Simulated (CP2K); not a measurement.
# Core excitations of aziridine

Where do the core excitations of aziridine lie (C K and N K edges), and which settings decide that?

Program: CP2K 2026.2. Level of theory: linear-response TDDFT with core-valence separation, all-electron GAPW. Results are calculated unless marked as measured.

## (1) The starting structure

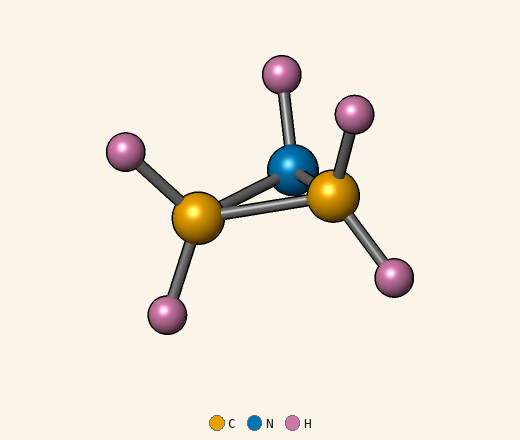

Start, viewed tilted; carbon orange, nitrogen blue, hydrogen pink.

Bond lengths: C1–C2 1.503 Å, C1–N3 1.459 Å, C2–N3 1.459 Å, C1–H4 1.082 Å, C1–H5 1.083 Å, C2–H6 1.083 Å, C2–H7 1.082 Å, N3–H8 1.022 Å. Angles: C1–C2–N3 59.0°, C1–C2–H6 118.2°, C1–C2–H7 118.8°, N3–C2–H6 116.0°, N3–C2–H7 116.8°, H6–C2–H7 115.9°, C2–C1–N3 59.0°, C2–C1–H4 118.8°, C2–C1–H5 118.2°, N3–C1–H4 116.8°, N3–C1–H5 116.0°, H4–C1–H5 115.9°, C1–N3–C2 62.0°, C1–N3–H8 111.0°.

## (2) Geometry

The start structure is a rough guess, built from the bonding pattern.

run.inp reads:

```
&GLOBAL
  PROJECT mol
  RUN_TYPE GEO_OPT
  PRINT_LEVEL LOW
  PREFERRED_DIAG_LIBRARY SCALAPACK
&END GLOBAL
&MOTION
  &GEO_OPT
    OPTIMIZER BFGS
    MAX_ITER 60
    MAX_FORCE 6.0E-4
    MAX_DR 6.0E-3
    RMS_DR 3.0E-3
  &END GEO_OPT
&END MOTION
&FORCE_EVAL
  &DFT
    BASIS_SET_FILE_NAME BASIS_MOLOPT_UZH
    POTENTIAL_FILE_NAME POTENTIAL_UZH
    CHARGE 0
    &MGRID
      CUTOFF 320
      REL_CUTOFF 40
    &END MGRID
    &SCF
      EPS_SCF 1.0E-6
      MAX_SCF 60
    &END SCF
    &XC
      &XC_FUNCTIONAL PBE
      &END XC_FUNCTIONAL
    &END XC
  &END DFT
  &SUBSYS
    &CELL
      ABC 10 10 10
      PERIODIC XYZ
    &END CELL
    &TOPOLOGY
      &CENTER_COORDINATES
      &END CENTER_COORDINATES
    &END TOPOLOGY
    &COORD
      C     0.793800   -0.067700    0.025200
      C    -0.660000   -0.447000   -0.004800
      N    -0.201800    0.818500   -0.567000
      H     1.231900    0.247900    0.963300
      H     1.464800   -0.558200   -0.668900
      H    -0.978700   -1.195600   -0.719300
      H    -1.232200   -0.394900    0.912400
      H    -0.417800    1.596900    0.058900
    &END COORD
    &KIND C
      BASIS_SET TZV2P-MOLOPT-PBE-GTH-q4
      POTENTIAL GTH-PBE-q4
    &END KIND
    &KIND N
      BASIS_SET TZV2P-MOLOPT-PBE-GTH-q5
      POTENTIAL GTH-PBE-q5
    &END KIND
    &KIND H
      BASIS_SET TZV2P-MOLOPT-PBE-GTH-q1
      POTENTIAL GTH-PBE-q1
    &END KIND
  &END SUBSYS
&END FORCE_EVAL
```

Command:

```
$ OMP_NUM_THREADS=2 cp2k.psmp -i run.inp -o run.out
```

Numbers of over 12 decimals in the logs are rounded to 6 here.

What it wrote:

```text
 [... set-up and first SCF ...]
    13 DIIS/Diag.  0.10E-05    0.3     0.00000063       -24.2480167201 -5.15E-13
  *** SCF run converged in    13 steps ***
  Electronic density on regular grids:        -18.0000000004       -0.0000000004
  Core density on regular grids:               17.9999999988       -0.0000000012
  Total charge density on r-space grids:       -0.0000000016
  Total charge density g-space grids:          -0.0000000016
  Overlap energy of the core charge distribution:               1.66381e-06
[...]
Total charge density on r-space grids:       -0.0000000007
  Total charge density g-space grids:          -0.0000000007
  Overlap energy of the core charge distribution:               1.35006e-06
  Self energy of the core charge distribution:                -58.542460
  Core Hamiltonian energy:                                     18.129630
  Hartree energy:                                              23.966849
  Exchange-correlation energy:                                 -7.803723
  Total energy:                                               -24.249703
 ENERGY| Total FORCE_EVAL ( QS ) energy [hartree]            -24.249703
```

Run time: 51 s. Hardware: 2 threads of Arm Neoverse V2, shared host; peak memory 0.6 GiB.

The optimisation converged. Bond lengths (Å): C1–C2 1.488, C1–N3 1.483, C2–N3 1.484, C–H 1.090, N–H 1.024.

## (3) C K edge, PBEh(45%), aug-cc-pVDZ

One atom of each bonding pattern is excited: C1 (bonded to C, N and 2 H), counted 2 times.

run.inp reads:

```
&GLOBAL
  PROJECT mol
  RUN_TYPE ENERGY
  PRINT_LEVEL LOW
  PREFERRED_DIAG_LIBRARY SCALAPACK
&END GLOBAL
&FORCE_EVAL
  &DFT
    BASIS_SET_FILE_NAME EMSL_BASIS_SETS
    POTENTIAL_FILE_NAME POTENTIAL
    AUTO_BASIS RI_XAS MEDIUM
    CHARGE 0
    &MGRID
      CUTOFF 300
      REL_CUTOFF 50
      NGRIDS 5
    &END MGRID
    &QS
      METHOD GAPW
    &END QS
    &POISSON
      PERIODIC NONE
      PSOLVER WAVELET
    &END POISSON
    &SCF
      SCF_GUESS ATOMIC
      EPS_SCF 1.0E-07
      MAX_SCF 60
    &END SCF
    &XC
      &XC_FUNCTIONAL
        &HYB_GGA_XC_PBEH
          _BETA 0.45
        &END HYB_GGA_XC_PBEH
      &END XC_FUNCTIONAL
      &HF
        FRACTION 0.45
        &MEMORY
          MAX_MEMORY 3000
        &END MEMORY
      &END HF
    &END XC
    &XAS_TDP
      &DONOR_STATES
        DEFINE_EXCITED BY_INDEX
        ATOM_LIST 1
        STATE_TYPES 1s
        N_SEARCH 3
        LOCALIZE
      &END DONOR_STATES
      TAMM_DANCOFF T
      N_EXCITED 30
      GRID C 150 200
      &KERNEL
        RI_REGION 3
        &XC_FUNCTIONAL
          &HYB_GGA_XC_PBEH
            _BETA 0.45
          &END HYB_GGA_XC_PBEH
        &END XC_FUNCTIONAL
        &EXACT_EXCHANGE
          FRACTION 0.45
        &END EXACT_EXCHANGE
      &END KERNEL
    &END XAS_TDP
    &LOCALIZE
    &END LOCALIZE
  &END DFT
  &SUBSYS
    &CELL
      ABC 11 11 11
      PERIODIC NONE
    &END CELL
    &TOPOLOGY
      &CENTER_COORDINATES
      &END CENTER_COORDINATES
    &END TOPOLOGY
    &COORD
      C     0.785026   -0.080564    0.039309
      C    -0.659128   -0.435556   -0.006792
      N    -0.185210    0.834189   -0.610575
      H     1.211522    0.205591    1.002240
      H     1.480930   -0.562805   -0.647868
      H    -1.010268   -1.174773   -0.727437
      H    -1.226950   -0.393419    0.924288
      H    -0.395922    1.607337    0.026834
    &END COORD
    &KIND C
      BASIS_SET aug-cc-pVDZ
      POTENTIAL ALL
    &END KIND
    &KIND N
      BASIS_SET aug-cc-pVDZ
      POTENTIAL ALL
    &END KIND
    &KIND H
      BASIS_SET aug-cc-pVDZ
      POTENTIAL ALL
    &END KIND
  &END SUBSYS
&END FORCE_EVAL
```

What it wrote:

```text
[banner, memory and clock lines left out]
 [... set-up lines ...]
 [... banner ...]
 TOTAL NUMBERS AND MAXIMUM NUMBERS
  Total number of            - Atomic kinds:                                   3
                             - Atoms:                                          8
                             - Shell sets:                                    49
                             - Shells:                                        52
                             - Primitive Cartesian functions:                 86
                             - Cartesian basis functions:                    120
                             - Spherical basis functions:                    114
  Maximum angular momentum of the orbital basis functions:                     2
 SCF PARAMETERS         Density guess:                                    ATOMIC
                        max_scf:                                              60
                        max_scf_history:                                       0
                        max_diis:                                              4
                        eps_scf:                                        1.00E-07
                        eps_scf_history:                                0.00E+00
                        eps_diis:                                       1.00E-01
                        eps_eigval:                                     1.00E-05
                        level_shift [a.u.]:                             0.000000
                        Mixing method:                           DIRECT_P_MIXING
                        No outer SCF
 Extrapolation method: initial_guess
 Number of electrons:                                                         24
 Number of occupied orbitals:                                                 12
 Number of molecular orbitals:                                                12
 Number of orbital functions:                                                114
 Number of independent orbital functions:                                    114
 SCF WAVEFUNCTION OPTIMIZATION
  Step     Update method      Time    Convergence         Total energy    Change
     1 P_Mix/Diag. 0.40E+00    3.9     0.45275587      -134.5873070680 -1.35E+02
     2 P_Mix/Diag. 0.40E+00    1.0     0.21528550      -134.1450311623  4.42E-01
     3 P_Mix/Diag. 0.40E+00    1.0     0.12899146      -133.9577750529  1.87E-01
     4 P_Mix/Diag. 0.40E+00    1.0     0.08627290      -133.8753212597  8.25E-02
     5 DIIS/Diag.  0.64E-02    1.0     0.06888069      -133.8369225368  3.84E-02
     6 DIIS/Diag.  0.25E-02    1.0     0.00631077      -133.7955661750  4.14E-02
     7 DIIS/Diag.  0.68E-02    1.0     0.00978668      -133.7955038074  6.24E-05
     8 DIIS/Diag.  0.34E-03    1.0     0.00053400      -133.7955760414 -7.22E-05
     9 DIIS/Diag.  0.14E-03    1.0     0.00007507      -133.7955763318 -2.90E-07
    10 DIIS/Diag.  0.11E-04    1.1     0.00001039      -133.7955763584 -2.66E-08
    11 DIIS/Diag.  0.12E-04    1.0     0.00000589      -133.7955763586 -1.97E-10
    12 DIIS/Diag.  0.39E-05    1.0     0.00000173      -133.7955763587 -5.83E-11
    13 DIIS/Diag.  0.13E-05    1.0     0.00000111      -133.7955763587 -9.52E-12
    14 DIIS/Diag.  0.21E-06    1.0     0.00000010      -133.7955763587 -1.48E-12
  *** SCF run converged in    14 steps ***
  Electronic density on regular grids:        -18.3670907229        5.6329092771
  Core density on regular grids:               24.0000000000       -0.0000000000
  Hard and soft densities (Lebedev):         -126.8445941776     -121.2116847498
  Total Rho_soft + Rho1_hard - Rho1_soft      -24.0000001506
  Total charge density (r-space):              -0.0000001506
  Total Rho_soft + Rho0_soft (g-space):        -0.0000001889
  Overlap energy of the core charge distribution:               3.73718e-06
  Self energy of the core charge distribution:               -113.077440
  Core Hamiltonian energy:                                    -19.625468
  Hartree energy:                                              43.118544
  Exchange-correlation energy:                                 -4.746855
  Hartree-Fock Exchange energy:                                -8.421609
  GAPW| Exc from hard and soft atomic rho1:                    -6.289929
  GAPW| local Eh = 1 center integrals:                        -24.752822
  Total energy:                                              -133.795576
  !===========================================================================!
  !                              XAS TDP                                      !
  !    Starting TDDFPT driven X-rays absorption spectroscopy calculations     !
  !===========================================================================!
  # Create and initialize the XAS_TDP environment
 LOCALIZE| The spread relative to a set of orbitals is computed
 LOCALIZE| Orbitals to be localized: Those with index between          1 and        3
 LOCALIZE| Spread defined by the Berry phase operator
 LOCALIZE| Optimal unitary transformation generated by Jacobi algorithm
  XAS_TDP| Reference calculation: Restricted Closed-Shell Kohn-Sham
  XAS_TDP| Tamm-Dancoff Approximation (TDA): On
  XAS_TDP| Transition Dipole Representation: VELOCITY
  XAS_TDP| EPS_PGF_XAS: 1.0E-05 (= EPS_PGF_ORB)
  XAS_TDP| EPS_FILTER: 1.0E-10
  XAS_TDP| Radial Grid(s) Info: Kind,  na,  nr
                                   C, 150, 200
  XAS_TDP| RI Region's Radius:  3.00 Ang
  XAS_TDP| XC Kernel Functional(s) used for the kernel:
 [... set-up lines ...]
  XAS_TDP| Exact Exchange Kernel: Yes
  EXACT_EXCHANGE| Scale: 0.450
  EXACT_EXCHANGE| Potential : Coulomb
  EXACT_EXCHANGE| EPS_SCREENING: 1.0E-08
  XAS_TDP| Overlap matrix occupation:  1.00
  # Localizing core orbitals for better identification
    Spread Functional     sum_in -w_i ln(|z_in|^2)    sum_in w_i(1-|z_in|^2)
                          sum_in w_i(1-|z_in|^2)/n
    Initial Spread (Berry) :                 4.3301531506        4.0005396907
                                             1.3335132302
    Localization by iterative Jacobi rotation
    Localization  for spin   1 converged in      2 iterations
    Spread Functional     sum_in -w_i ln(|z_in|^2)    sum_in w_i(1-|z_in|^2)
                          sum_in w_i(1-|z_in|^2)/n
    Total Spread (Berry) :                   0.2676423306        0.2672713777
                                             0.0890904592
  # Diagonalize localized MOs wrt the KS matrix in the subspace of each excited
    atom for better donor state identification.
  # Assign the relevant subset of the    3  lowest energy MOs to excited atoms
                    Associated    Associated        Distance to   MO spread (Ang^2)
  Spin  MO index    atom index     atom kind    MO center (Ang)   -w_i ln(|z_ij|^2)
     1         2             1             C          9.804E-05           2.756E-02
  # Integrating the xc kernel on the atomic grids ...
      Excited atom, natoms in RI_REGION:
                 1                    8
  # Computing the RI 3-center Coulomb integrals ...
  # Computing the RI 3-center Exchange integrals for batch    1(/   1) of 1 atoms of kind: C
  # Start of calculations for donor state of type 1s for atom   1 of kind C
    The following localized MO(s) have been associated with the donor state(s)
    based on the overlap with the components of a minimal STO basis:
                                             Spin   MO index     overlap(sum)
                                                1          2          0.99183
    The next best overlap for spin 1 is 0.00000 for MO with index    1
    Mulliken population analysis retricted to the associated MO(s) yields:
                                                  Spin  MO index     charge
                                                     1         2      0.992
    Calculations done:
    First singlet XAS excitation energy (eV):                284.480386
  !===========================================================================!
  !     End of TDDFPT driven X-rays absorption spectroscopy calculations      !
  !===========================================================================!
 ENERGY| Total FORCE_EVAL ( QS ) energy [hartree]           -133.795576
```

Wall time 22 s (2 threads); peak memory 1.2 GiB; 38 s of CPU time.

114 basis functions. The leading line of an atom is its first one with 35 % of the strongest within 2.5 eV of its lowest line over the strength cut. The first lines with a strength over 0.0015, states within 0.01 eV together:

```
                                atom  energy (eV)  states  strength, one atom
C1 (bonded to C, N and 2 H), 2 alike       284.48       1              0.0107
                                           284.92       1              0.0185
                                           285.09       1              0.0206
                                           285.50       1              0.0086
                                           285.73       1              0.0158
                                           286.64       1              0.0030
                                           286.72       1              0.0017
```

On this uncorrected scale the thresholds (GW2X ionisation energy less its shift, from the run below) lie at C1 286.6 eV; lines above them are discretised continuum.

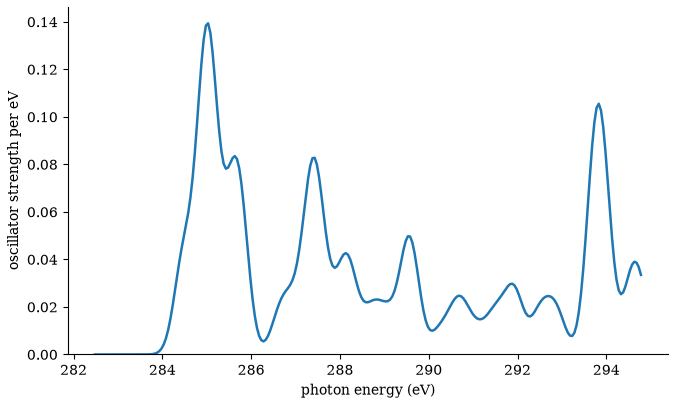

The C K spectrum of all atoms, Gaussian full width 0.5 eV.

## (4) GW2X correction, C K edge

Changed: GW2X switched on. The orbitals of the earlier run with this functional and basis are copied in, so most of the SCF is skipped.

run.inp, as its differences from that of step 3:

```diff
@@ -25,3 +25,3 @@
     &SCF
-      SCF_GUESS ATOMIC
+      SCF_GUESS RESTART
       EPS_SCF 1.0E-07
@@ -64,2 +64,4 @@
       &END KERNEL
+      &GW2X
+      &END GW2X
     &END XAS_TDP
```

What it wrote:

```text
 [... SCF ...]
 Total energy:                                              -133.795576
 [...]
  # Start of calculations for donor state of type 1s for atom   1 of kind C
    The following localized MO(s) have been associated with the donor state(s)
    based on the overlap with the components of a minimal STO basis:
                                             Spin   MO index     overlap(sum)
                                                1          2          0.99183
    The next best overlap for spin 1 is 0.00000 for MO with index    1
    Mulliken population analysis retricted to the associated MO(s) yields:
                                                  Spin  MO index     charge
                                                     1         2      0.992
    - GW2X correction for donor MO with spin  1 and MO index    2:
                             iteration                convergence (eV)
                                     1                       11.452257
                                     2                        1.435750
                                     3                        0.010712
                                     4                        0.000001
      Final GW2X shift for this donor MO (eV):   6.188459
    Calculations done:
    First singlet XAS excitation energy (eV):                290.668840
    Ionization potentials for XPS (GW2X):                    292.801131
  !===========================================================================!
  !     End of TDDFPT driven X-rays absorption spectroscopy calculations      !
  !===========================================================================!
 ENERGY| Total FORCE_EVAL ( QS ) energy [hartree]           -133.051869
```

Elapsed: 9 s, on 2 threads; peak memory 1.1 GiB; 14 s of CPU time.

The closing ENERGY line (-133.052 Ha) differs from the SCF total energy (-133.796 Ha); it is printed after the GW2X step and isn't used here.

Against PBEh(45%) in aug-cc-pVDZ, the leading line moves by +6.19 eV, to 290.67 eV.

```
atom  GW2X shift (eV)  core ionisation energy (eV)  leading line (eV)  term value (eV)
  C1             6.19                       292.80             290.67             2.13
```

## (5) N K edge, PBEh(45%), aug-cc-pVDZ

One atom of each bonding pattern is excited: N3 (bonded to 2 C and H).

run.inp, as its differences from that of step 4:

```diff
@@ -45,3 +45,3 @@
         DEFINE_EXCITED BY_INDEX
-        ATOM_LIST 1
+        ATOM_LIST 3
         STATE_TYPES 1s
@@ -52,3 +52,3 @@
       N_EXCITED 30
-      GRID C 150 200
+      GRID N 150 200
       &KERNEL
@@ -64,4 +64,2 @@
       &END KERNEL
-      &GW2X
-      &END GW2X
     &END XAS_TDP
```

What it wrote:

```text
 [... SCF ...]
 Total energy:                                              -133.795576
 [...]
  # Start of calculations for donor state of type 1s for atom   3 of kind N
    The following localized MO(s) have been associated with the donor state(s)
    based on the overlap with the components of a minimal STO basis:
                                             Spin   MO index     overlap(sum)
                                                1          1          0.99557
    The next best overlap for spin 1 is 0.00000 for MO with index    1
    Mulliken population analysis retricted to the associated MO(s) yields:
                                                  Spin  MO index     charge
                                                     1         1      0.996
    Calculations done:
    First singlet XAS excitation energy (eV):                398.040890
  !===========================================================================!
  !     End of TDDFPT driven X-rays absorption spectroscopy calculations      !
  !===========================================================================!
 ENERGY| Total FORCE_EVAL ( QS ) energy [hartree]           -133.795576
```

The job ended after 8.4 s (2 threads; peak memory 1.1 GiB; 14 s of CPU time).

114 basis functions. The leading line of an atom is its first one with 35 % of the strongest within 2.5 eV of its lowest line over the strength cut. The first lines with a strength over 0.0015, states within 0.01 eV together:

```
                    atom  energy (eV)  states  strength, one atom
N3 (bonded to 2 C and H)       398.04       1              0.0112
                               398.87       1              0.0466
                               398.99       1              0.0134
                               399.51       2              0.0017
                               400.43       1              0.0166
                               400.56       1              0.0060
                               401.29       1              0.0102
```

On this uncorrected scale the thresholds (GW2X ionisation energy less its shift, from the run below) lie at N3 400.5 eV; lines above them are discretised continuum.

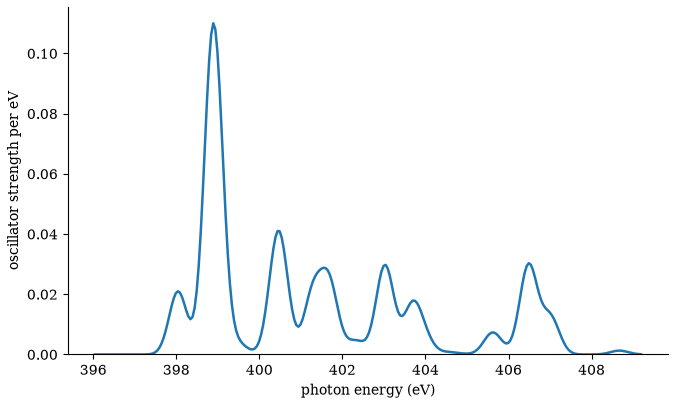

The N K spectrum of all atoms, Gaussian full width 0.5 eV.

(Part 1 of 2 ends here.)

[Banner, clock and machine lines of the logs are left out without a mark of their own.]

[Logs are printed without paths, hosts, clocks, repeated set-up lines and the standing remarks that a program may print on its own settings, such as how far it seeks lower states.]

[Hosts, paths, dates, database ids (printed as entryN), source tags and the programs' standing remarks are cut or masked in the printed files.]
